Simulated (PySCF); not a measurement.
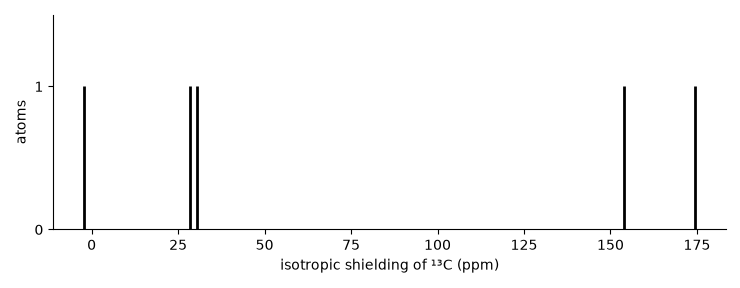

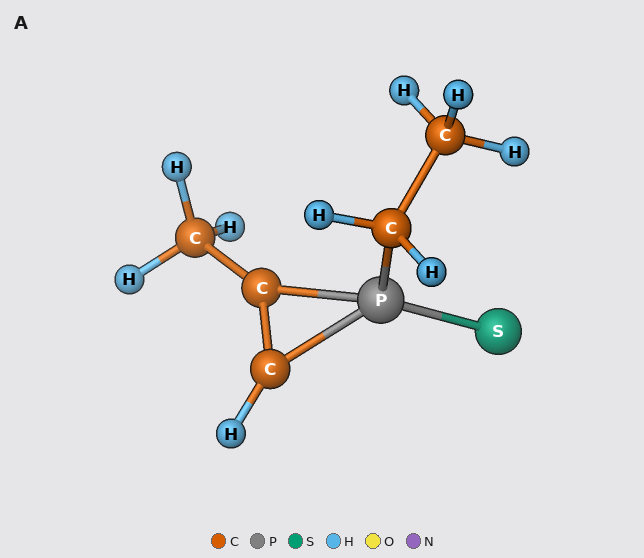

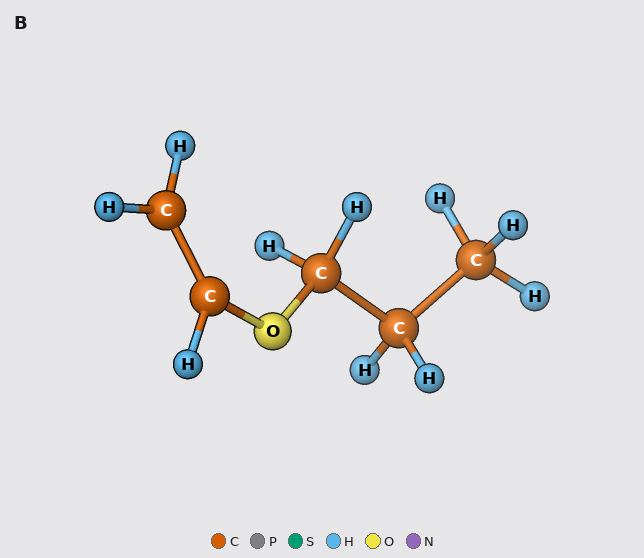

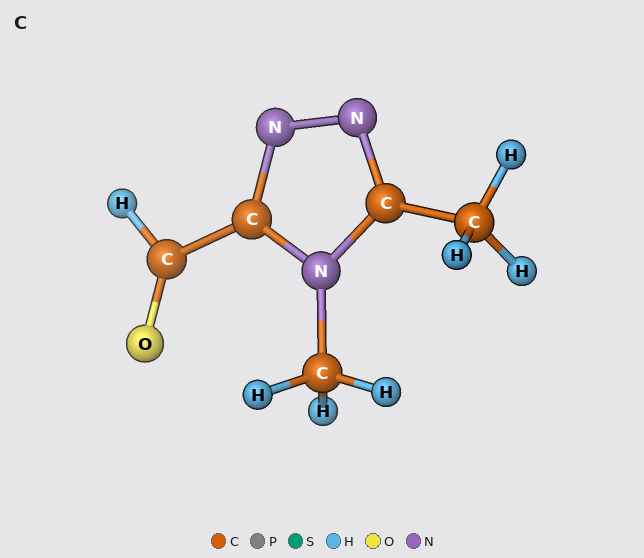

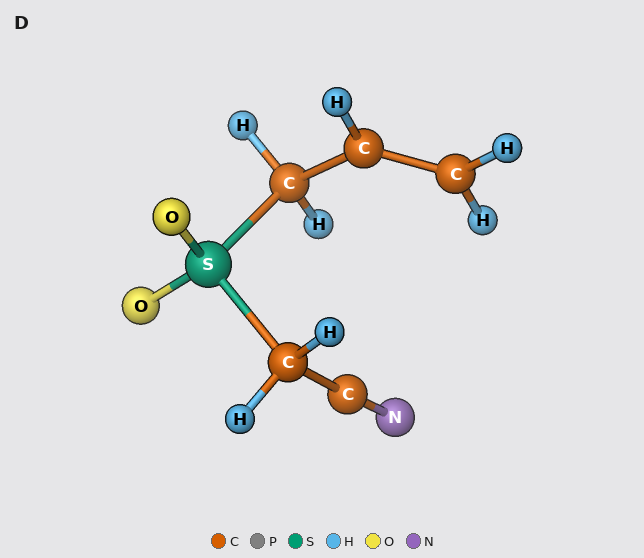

The sticks are computed shieldings of one of the molecules, for one fixed geometry (GFN2-xTB) with near-equal lines merged to their mean. Low shielding means a high chemical shift. Method: GIAO PBE0/pcSseg-1 NMR shielding, non-relativistic, gas phase (PySCF 2.14.0).

Question: Match the spectrum to a structure.

Answer: C, `Cc1nnc(C=O)n1C`. Its 5 C atoms give lines at −2.3, 28.3, 30.5, 153.9, 174.5 ppm.

The geometry is semi-empirical. Around P such bond lengths and angles can be off by a tenth of an ångström or more and by several degrees, and values that hang on the shape move with them.

Time and hardware: 4 timed runs behind this (PBE0/pcSseg-1 NMR shielding; inputs of 16 atoms) took 14 to 31 s of wall time each, on one thread of Arm Neoverse V1 or Arm Neoverse V2. The hosts were shared, so the times are rough.
